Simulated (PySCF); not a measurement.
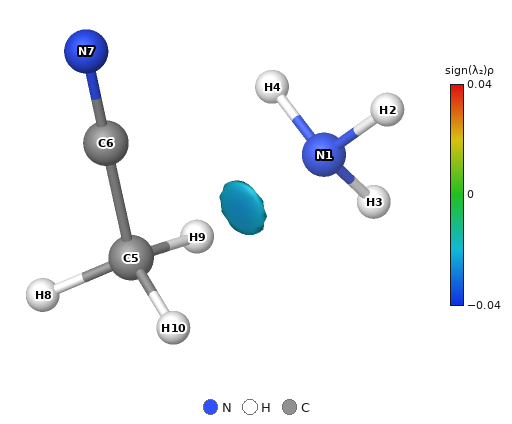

*C2H6N2, SMILES `N.CC#N`. Non-covalent interaction surfaces between the fragments (reduced density gradient s = 0.4, coloured by sign(λ₂)ρ in a.u.; trimmed to the region between the fragments where ρ is under 0.06 a.u.). Fragment A: NH3 (atoms 1–4); fragment B: H3C2N.*

Method: CAM-B3LYP/def2-SVPD; geometry: GFN2-xTB; program: PySCF.

Input

```python
import numpy as np
from pyscf import gto, scf, dft
from pyscf.scf import atom_ks, atom_hf
from scipy.linalg import block_diag
from pyscf.dispersion import dftd3

def solve(mol, dm0=None, hcore=None):
    mf = (dft.UKS if mol.spin else dft.RKS)(mol, xc='camb3lyp')
    mf.grids.level = 3
    mf = mf.density_fit(auxbasis='def2-universal-jkfit')
    mf.conv_tol, mf.max_cycle = 1e-8, 80
    if hcore is not None:
        mf.get_hcore = lambda *args: hcore
    mf.kernel(dm0)
    if not mf.converged:
        mf = mf.newton().run(mf.mo_coeff, mf.mo_occ, max_cycle=30)
    assert mf.converged, 'SCF not converged'
    return mf

mol = gto.M(atom='''
N     -2.41919     0.30357     0.00040
H     -2.29984     0.93717    -0.78171
H     -3.34812    -0.09520    -0.06874
H     -2.38855     0.86151     0.84607
C      0.44112    -1.10543     0.00025
C      1.29981     0.04206     0.00034
N      1.97993     0.96171    -0.00025
H      0.63942    -1.70926     0.88466
H     -0.60155    -0.77141     0.00839
H      0.62788    -1.69948    -0.89329
''', basis='def2-svpd', charge=0, spin=0, verbose=4)
mol_a = gto.M(atom='''
N     -2.41919     0.30357     0.00040
H     -2.29984     0.93717    -0.78171
H     -3.34812    -0.09520    -0.06874
H     -2.38855     0.86151     0.84607
ghost-C      0.44112    -1.10543     0.00025
ghost-C      1.29981     0.04206     0.00034
ghost-N      1.97993     0.96171    -0.00025
ghost-H      0.63942    -1.70926     0.88466
ghost-H     -0.60155    -0.77141     0.00839
ghost-H      0.62788    -1.69948    -0.89329
''', basis='def2-svpd', charge=0, spin=0, verbose=4)
mol_b = gto.M(atom='''
ghost-N     -2.41919     0.30357     0.00040
ghost-H     -2.29984     0.93717    -0.78171
ghost-H     -3.34812    -0.09520    -0.06874
ghost-H     -2.38855     0.86151     0.84607
C      0.44112    -1.10543     0.00025
C      1.29981     0.04206     0.00034
N      1.97993     0.96171    -0.00025
H      0.63942    -1.70926     0.88466
H     -0.60155    -0.77141     0.00839
H      0.62788    -1.69948    -0.89329
''', basis='def2-svpd', charge=0, spin=0, verbose=4)
ab, a, b = solve(mol), solve(mol_a), solve(mol_b)
e_int = ab.e_tot - a.e_tot - b.e_tot
print('counterpoise-corrected interaction energy / kcal/mol', e_int * 627.5095)
def disp(atoms, charge):
    m = gto.M(atom=atoms, charge=charge, basis='sto-3g', spin=None, unit='Bohr', verbose=0)
    return dftd3.DFTD3Dispersion(m, xc='camb3lyp', version='d3bj').get_dispersion()['energy']
e_disp = disp(mol._atom, mol.charge) - disp(mol._atom[:4], mol_a.charge) - disp(mol._atom[4:], mol_b.charge)
print('D3(BJ) part / kcal/mol', e_disp * 627.5095)
# spherically averaged free atoms, for the promolecule
atm = atom_ks.get_atm_nrks(mol, xc='camb3lyp')
pro = block_diag(*[(atm[a[0]][2] * atm[a[0]][3]) @ atm[a[0]][2].T for a in mol._atom])
np.savez('result.npz', e_int=e_int, e_disp=e_disp, dm_a=a.make_rdm1(), dm_b=b.make_rdm1(), c=ab.mo_coeff, occ=ab.mo_occ, eps=ab.mo_energy, pro=pro, d=[f.dip_moment(verbose=0) for f in (ab, a, b)])
```

Run with:

```sh
OMP_NUM_THREADS=1 python input.py
```

The run took 30 s on 1 thread of Arm Neoverse V1, on a shared host, peak memory 0.64 GiB.

Partitions, critical points and surface values were worked out afterwards from this run's density.

Which interactions hold the two fragments together?

Answer. Bond critical points between the fragments: N1···H9, weak C–H hydrogen bond, 2.11 Å, ρ = 0.023 a.u. It appears blue-green. The pose is a local one from a semi-empirical search, not shown to be the most stable.

How strongly are they bound?

Answer. The counterpoise-corrected interaction energy of the frozen fragments is −2.3 kcal/mol without dispersion correction and −3.0 kcal/mol with D3(BJ). The pair geometry is semi-empirical, not a minimum at this level.
